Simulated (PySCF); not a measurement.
# C$_{5}$H$_{10}$FNSi (SMILES N[SiH2][C@H]1CCC=C1F): what the fields show

Input file:

```
{"job": {"kind": "nmr", "xc": "PBE0", "basis": "pcSseg-1"}, "charge": 0, "multiplicity": 1}
N      2.856114     0.352214    -0.136311
Si     1.518916    -0.606289     0.351529
C      0.165946    -0.257794    -0.957943
C     -1.123486    -1.066171    -0.743488
C     -2.096795    -0.113786    -0.022528
C     -1.548119     1.249416    -0.324584
C     -0.336550     1.136104    -0.839891
F      0.463201     2.165700    -1.193431
H      2.694172     1.283340    -0.487036
H      3.711136     0.324251     0.393501
H      1.941732    -2.003920     0.261515
H      0.949806    -0.333949     1.681233
H      0.591045    -0.432935    -1.948319
H     -1.544201    -1.353184    -1.709389
H     -0.952102    -1.976951    -0.171918
H     -2.094705    -0.286549     1.057984
H     -3.123915    -0.231500    -0.372006
H     -2.080954     2.158322    -0.115335
```

Command:

```sh
OMP_NUM_THREADS=1 python probes_run.py task.json out
```

Geometry: GFN2-xTB.

The calculation used PBE0/pcSseg-1, SCF density, gas phase, non-relativistic in PySCF.

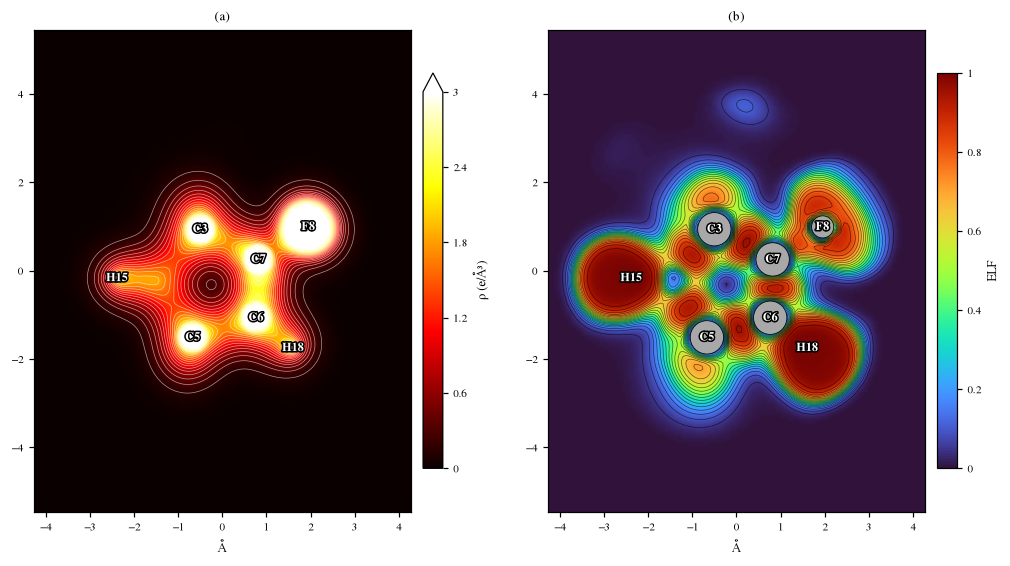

Figure 1. (a) total electron density; (b) electron localisation function on the plane of atoms C3, C7 and C6. Grey discs cover the atomic cores in the ELF map.

### Read the bonding off the picture.

- The section cuts through C, F and H sites.
- C–C (1.32 Å): ρ is about 2.4 e/Å³ halfway; the ELF peaks at about 0.90 between the atoms; a multiple bond.
- C–F (1.35 Å): ρ is about 2.2 e/Å³ halfway, with its minimum of 1.7 e/Å³ about 0.5 Å from C; the ELF peaks at about 0.85 between the atoms (a polar covalent bond).
- C–C (1.49 Å): ρ at the midpoint is about 1.8 e/Å³; the ELF peaks at about 0.95 between the atoms; a covalent bond.
- C–H (1.07 Å): the density is about 2 e/Å³ at the midpoint; the ELF climbs to about 1 towards the hydrogen, as it does in any bond to H (a covalent bond by its length).
- The ELF also peaks beside F8, away from the bonds: lone-pair regions.

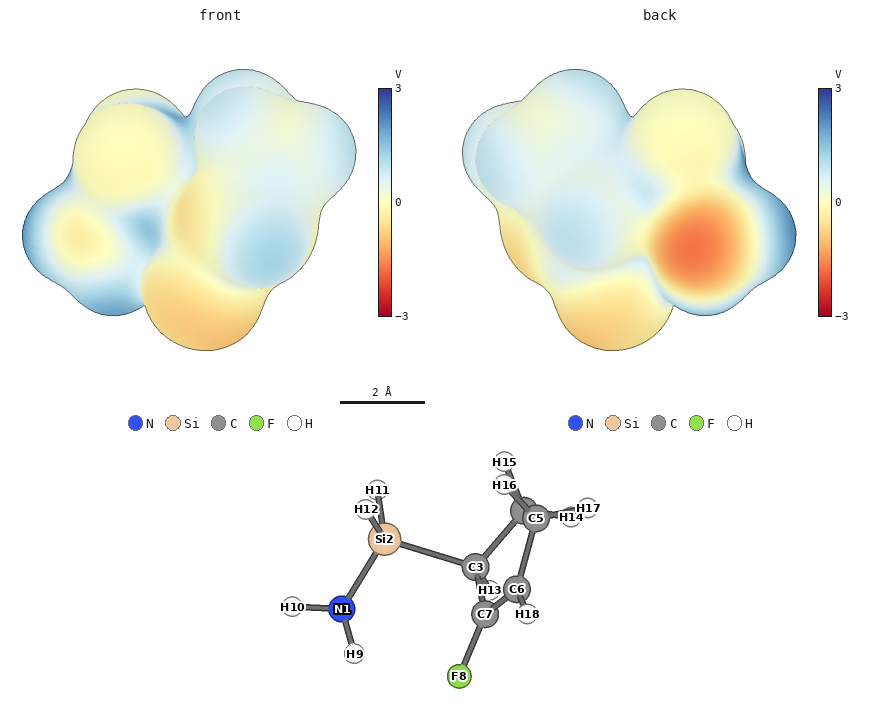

Figure 2. The molecular electrostatic potential painted on the density surface at 0.004 e/bohr³, seen from the front and from behind; red is negative and blue positive. The bare structure is drawn below in the same view.

### Which sites attract a positive test charge, and which a negative one?

A positive charge is drawn to the negative regions and a negative charge to the positive ones. The most negative region (about −1.6 V) lies over N1, the most positive (about +2.1 V) over Si2 and H10. N1 is a likely acceptor of a hydrogen bond.

### How polar is the molecule by this calculation?

Its dipole moment is 0.85 D.

Time and hardware: the PBE0/pcSseg-1 NMR shielding run behind this (18 atoms in its input) took 1.9 min (wall time) on one thread of Intel Xeon at 2.5 GHz, with a peak memory of 0.86 GiB. The host was shared with other jobs.
